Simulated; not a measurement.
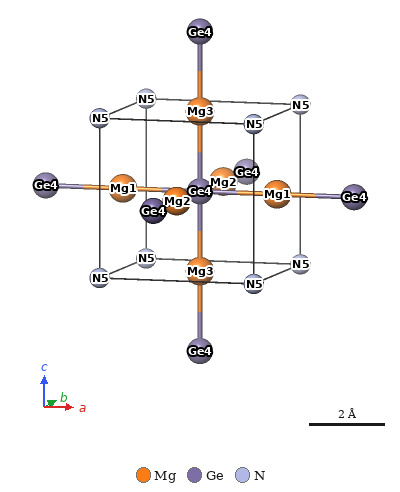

*The structure (ball-and-stick view of the cell of the calculation, seen slightly off an axis; bonded neighbours outside the cell are drawn too; atoms are numbered from 1 in the order of the input).*

# Single-point calculation of Mg$_{3}$GeN

System: Mg$_{3}$GeN (Pm-3m, 5 atoms in the cell).
Method: DFT PBE, scalar-relativistic, plane waves, PAW, no spin polarisation.

The structure was made by a generator, so it may or may not be a known phase. Figures and captions count atoms from 1; the log counts them from 0 in places.

## Input file
```yaml
crystal:
  lattice:
    - [4.3393651, 0.0, 0.0]
    - [0.0, 4.3393651, 0.0]
    - [0.0, 0.0, 4.3393651]
  atoms:
    - { symbol: Mg, position: [0.0, 0.5, 0.5] }
    - { symbol: Mg, position: [0.5, 0.0, 0.5] }
    - { symbol: Mg, position: [0.5, 0.5, 0.0] }
    - { symbol: Ge, position: [0.5, 0.5, 0.5] }
    - { symbol: "N", position: [0.0, 0.0, 0.0] }
basis:
  ecutwfc: 420
kpoints:
  mp_grid: { grid: [4, 4, 4] }
hamiltonian:
  xc: pbe
scf:
  occupations: { method: gaussian, width: 0.1 }
  lower_state_search: "off"
output:
  forces: true
  stress: true
  eigenvalues: true
```

Command:
```bash
dft run input.yaml --threads 1 --pin off --max-ram 2560MiB --backend cpu --events-out ev --progress --plain --runs-dir out
```

## Output
```
Engine: dft, aarch64-unknown-linux-gnu
Pseudopotentials: kind: paw
Pseudopotential: Mg, paw, valence charge 10, recommended cutoff 420 eV (normal), Mg.paw
Pseudopotential: Ge, paw, valence charge 14, recommended cutoff 420 eV (normal), Ge.paw
Pseudopotential: N, paw, valence charge 5, recommended cutoff 420 eV (normal), N.paw
Functional definition: PBE
  parameter kappa = 0.804
  parameter beta = 0.06672455060314922
  exchange = pbe_x(kappa = kappa, mu = beta*pi^2/3)
  correlation = pbe_c(beta = beta)
Crystal: 5 atoms, lattice volume = 81.711 Å³
Basis set: ecut = 420 eV, 1575 PW (Γ), exchange–correlation on 60×60×60 points (8 copies of the dense FFT grid, shifted against one another)
Bands: 30, of which v1, the nominal top of the filled ones, is band 25 counted from 1 (24 counted from 0)
Symmetry: 48 space group operations
Space group: Pm-3m (ITA 221), of the structure as read, at distance tolerance 4.3e-5 Å
k-points: 10 of 64
Non-local potential: Mg, projectors of the file, l = 0: 3, l = 1: 2, l = 2: 1
Non-local potential: Ge, projectors of the file, l = 0: 2, l = 1: 2, l = 2: 3, l = 3: 1
Non-local potential: N, projectors of the file, l = 0: 2, l = 1: 2, l = 2: 1
PAW form: soft (Blöchl's): semilocal exchange-correlation on the pseudo side does not see the compensation charge
PAW one-centre angular grid: Mg, 110 points (default); XC on 64 Gauss nodes
PAW one-centre angular grid: Ge, 590 points (default); XC on 64 Gauss nodes
PAW one-centre angular grid: N, 110 points (default); XC on 64 Gauss nodes
Initial density: superposition of atomic densities (neutral atoms: chi_scale 0, normalization atom), corrected by the library's trained network
Initial wavefunctions: pseudopotential atomic-orbital guess
Functional: x = pbe(κ = 0.804, μ = 0.2195149727645171), c = pbe(β = 0.06672455060314922)
SCF iter   1: F=—  HF=-10443.232731 eV  |F-HF|=—  |Δ(HF+E_count)|=         —  Δρ=3.84e-3  dr2=3.45e-2  ethr=1.77e-3  ⟨swp⟩=6.2  Hψ=1336  notcnv=0
preconditioner: auto → Resta (q_TF=auto, 2.505 Å⁻¹)  ε∞=4.6  [insulator: Δε(μ)=0.104 eV  Ē_g=8.359 eV  σ=0.100 eV  W_gap=0.53  n_scr=18 (ndim 8)  ℏωp=15.9 eV  f_vac=0.000  D(μ)=3.55/eV (n_scr^D=26)  ε∞_Penn≈4.6]
SCF iter   2: F=—  HF=-10443.225360 eV  |F-HF|=—  |Δ(HF+E_count)|=   7.37e-3  Δρ=2.03e-3  dr2=9.53e-3  ethr=7.04e-5  ⟨swp⟩=1.3  Hψ=392  notcnv=0
SCF iter   3: F=—  HF=-10443.222835 eV  |F-HF|=—  |Δ(HF+E_count)|=   2.53e-3  Δρ=4.08e-4  dr2=2.18e-4  ethr=1.95e-5  ⟨swp⟩=2.0  Hψ=355  notcnv=0
automatic band count: iteration 3 solves 29 bands in place of 30: the levels show a gap, and the empty bands left out lie too high to hold charge; the band table lists the bands solved (type scf.n_extra_bands for more)
SCF iter   4: F=—  HF=-10443.222819 eV  |F-HF|=—  |Δ(HF+E_count)|=   1.61e-5  Δρ=1.71e-4  dr2=2.30e-5  ethr=4.45e-7  ⟨swp⟩=5.6  Hψ=844  notcnv=0  defer=2
automatic band count: iteration 4 solves 30 bands in place of 29: the levels no longer show a gap clear of their residuals, so the SCF keeps every band
SCF iter   5: F=—  HF=-10443.223018 eV  |F-HF|=—  |Δ(HF+E_count)|=   2.00e-4  Δρ=7.09e-5  dr2=3.27e-6  ethr=4.70e-8  ⟨swp⟩=2.0  Hψ=487  notcnv=0  defer=2
SCF iter   6: F=—  HF=-10443.223017 eV  |F-HF|=—  |Δ(HF+E_count)|=   1.70e-6  Δρ=1.43e-5  dr2=1.96e-7  ethr=6.67e-9  ⟨swp⟩=2.0  Hψ=414  notcnv=0  defer=2
SCF iter   7: F=-10443.223017 eV  HF=-10443.223017 eV  |F-HF|=1.24e-8  |Δ(HF+E_count)|=   1.51e-7  Δρ=4.70e-6  dr2=1.90e-8  ethr=2.04e-10  ⟨swp⟩=8.4  Hψ=1157  notcnv=0
SCF 1 converged in 7 iterations: F = -10443.223017 eV  dr2 = 1.90e-8
  greatest PAW one-centre occupation: 1.000 electrons in one spin orbital (limit 2), on the Mg atom at site 2 (counted from 0), in its partial waves of l = 0
```

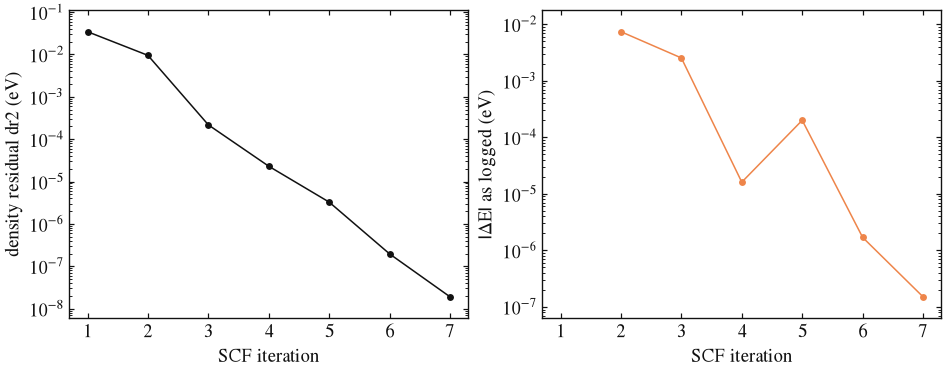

*Convergence of the self-consistent field: density residual dr2 and size of the energy change against the SCF iteration.*

The residual falls at every step.

```
SCF converged after 7 iterations
Free energy (F): -10443.223017 eV
Harris-Foulkes:  -10443.223017 eV  (|F-HF|=1.24e-8)
Internal energy: -10443.204619 eV  (E = F + TS)
E sigma→0 (E₀):  -10443.213818 eV
Entropy (-TS):   -0.018398 eV (-3.680 meV/atom)
Fermi energy:    7.225726 eV
--- Per-component energies (eV) ---
  E_band       = -1158.458667
  E_kinetic    = 473.680856
  E_local      = -7843.635080  (includes V_loc(G=0)·N_el)
  E_nonlocal   = 753.529163
  E_hartree    = 3061.028238
  E_xc         = -227.626084
  E_vxc        = -259.624017  (∫ρ·V_xc dr)
  E_paw        = -3017.674398  (= ΣΔE_a)
  E_vpaw       = -404.470768  (= ΣTr[D̂ρ^β])
  E_aug_tail   = 0.000369  (compensation charges beyond the density's cutoff)
  E_ewald      = -3642.507683
  E_smearing   = -0.018398  (= −TS)
  E_closure    = 0.000000  (closes the sum)
  Σ components = -10443.223017   (vs F -10443.223017, Δ=0.00e0)
--- Forces (eV/Å), atoms counted from 1 ---
  atom   1  Mg     0.00000000    -0.00000000     0.00000000
  atom   2  Mg     0.00000000    -0.00000000     0.00000000
  atom   3  Mg     0.00000000     0.00000000     0.00000000
  atom   4  Ge     0.00000000    -0.00000000     0.00000000
  atom   5  N     -0.00000000    -0.00000000     0.00000000
  max |Σ_I F_I| component: 1.64e-28 eV/Å
--- Stress (GPa, compression-positive) ---
       29.174553      -0.000000       0.000000
       -0.000000      29.174553       0.000000
        0.000000       0.000000      29.174553
  P = ⅓ Tr σ = 29.1746 GPa (291.746 kbar)
--- Band table (eV; the first three rows and the last of 10) ---
  k-point 0: bands = ["-68.1534", "-68.1476", "-68.1476", "-34.9656", "-34.9656", "-34.9656", "-34.8823", "-34.8823", "-34.8823", "-34.8820", "-34.8820", "-34.8820", "-16.6361", "-16.6361", "-16.5398", "-16.5398", "-16.5398", "-4.6431", "-2.5647", "4.7219", "4.7219", "4.7219", "7.6989", "7.6989", "7.6989", "8.8173", "9.5484", "9.5484", "13.8300", "13.8300"]
  k-point 1: bands = ["-68.1526", "-68.1482", "-68.1476", "-34.9665", "-34.9644", "-34.9644", "-34.8851", "-34.8835", "-34.8835", "-34.8821", "-34.8821", "-34.8821", "-16.6360", "-16.6255", "-16.5398", "-16.5391", "-16.5391", "-4.4571", "-2.6178", "3.8698", "5.0195", "5.0195", "6.4110", "7.2609", "7.2609", "10.0351", "10.4321", "11.3499", "12.8362", "12.8362"]
  k-point 2: bands = ["-68.1515", "-68.1493", "-68.1476", "-34.9674", "-34.9631", "-34.9631", "-34.8878", "-34.8849", "-34.8849", "-34.8822", "-34.8821", "-34.8821", "-16.6360", "-16.6150", "-16.5398", "-16.5384", "-16.5384", "-4.2323", "-2.7110", "3.2586", "5.5266", "5.5266", "5.7448", "6.5941", "6.5941", "11.3045", "11.6608", "11.7313", "12.4322", "12.4322"]
  k-point 9: bands = ["-68.1493", "-68.1493", "-68.1493", "-35.0055", "-34.9482", "-34.9482", "-34.9003", "-34.9003", "-34.9003", "-34.8700", "-34.8700", "-34.8700", "-16.6040", "-16.6040", "-16.5369", "-16.5369", "-16.5369", "-4.0382", "-1.7475", "3.7943", "3.7943", "3.7943", "5.2298", "5.2298", "5.2298", "11.2484", "11.2484", "11.2484", "14.8898", "16.0718"]
```

## Summary

- outcome: converged
- space group (tolerance 0.01 Å): Pm-3m (221)
- electrons treated: 49
- free energy: −10443.2230 eV
- Fermi energy: 7.226 eV
- gap on the k-point mesh: none (metallic)
- pressure: 29.17 GPa
- largest force (length of the vector): under 0.001 eV/Å
- hardware: 1 thread of Arm Neoverse V2, 112 GiB of memory available, shared host
- wall time: 1.5 s
- peak memory: 0.31 GiB

## Remarks

The cell holds an odd number of electrons but the run has no spin polarisation, so it comes out as a metal. The cell is under a pressure of 29 GPa at this level, so it is not at its equilibrium volume.
